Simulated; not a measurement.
# Errors in the atomisation enthalpy at 298 K

6 molecules without hydrogen; the atomisation enthalpy at 298 K in kJ/mol, computed less measured. Shapes, held fixed at every level: PBE0-D4/def2-TZVP. Thermal terms are harmonic and unscaled (PBE0-D4/def2-TZVP); the spin-orbit lowering of the free atoms is taken from their spectra. Programs: an electronic-structure code. Measured values: Active Thermochemical Tables, CRC Handbook of Chemistry and Physics, NIST-JANAF tables.

Levels: A = SPW92/def2-TZVPP; B = B3LYP-D4/def2-TZVPP; C = wB97X-V/def2-TZVPP.

| molecule | from tabulated heats | A | B | C |
| --- | --- | --- | --- | --- |
| CO2 (carbon dioxide) | 1609 | +349 | -5 | -1 |
| AlClF2 (SMILES [F][Al]([F])[Cl]) | 1609 | +197 | -42 | -13 |
| InBr3 (SMILES [Br][In]([Br])[Br]) | 861 | +109 | -80 | -32 |
| C2N2 (bisisocyanide) | 1766 | +435 | +30 | +14 |
| CBr3F (tribromofluoromethane) | 1264 | +378 | -39 | -15 |
| SF6 (sulfur hexafluoride) | 1974 | +703 | -79 | -1 |

(1) Which level does best on this set, which worst, and which err to one side?

Answers

(1) 
```csv
level,kind,mean error,mean absolute error,worst case
SPW92/def2-TZVPP,LDA,+361.8,361.8,SF6
B3LYP-D4/def2-TZVPP,global hybrid,-35.8,45.8,InBr3
wB97X-V/def2-TZVPP,range-separated hybrid,-8.0,12.7,InBr3
```

On this set wB97X-V/def2-TZVPP has the smallest mean absolute error and SPW92/def2-TZVPP the largest. SPW92/def2-TZVPP is too high in 6 of 6; B3LYP-D4/def2-TZVPP is too low in 5 of 6; wB97X-V/def2-TZVPP is too low in 5 of 6. The heats of AlClF2, InBr3 come from older tables and can be uncertain by 10 kJ/mol or more. The molecules' own spin-orbit binding is left out, so errors for heavy halides read too negative. For atoms past krypton def2 sets carry core potentials with scalar relativity. Relativity is left out for Br. The set is small.

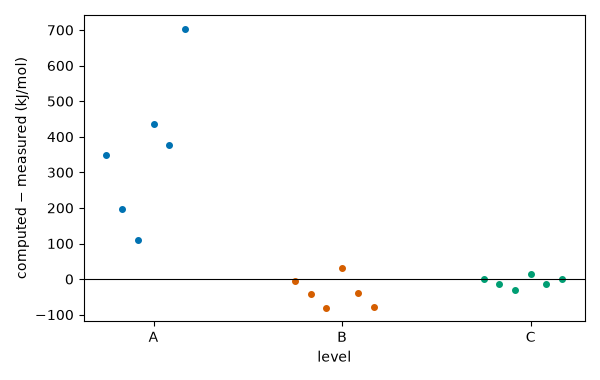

Errors of each level, one point a molecule.

Run times: 24 timed runs behind this (inputs of 3 to 7 atoms) took 0.3 s to 2 min of wall time each (median 3.5 s), on 2 to 4 threads of various AMD EPYC, Arm Neoverse and Intel Xeon processors. Among them: B3LYP-D4/def2-TZVPP single point (6 runs), 0.7 to 5.5 s each; wB97X-V/def2-TZVPP single point (6 runs), 1.6 to 8.5 s each; PBE0-D4/def2-TZVP vibrational analysis (6 runs), 6.5 s to 2 min each. This isn't a like-for-like benchmark. The hosts were shared, so the times are rough. The program was a development build.
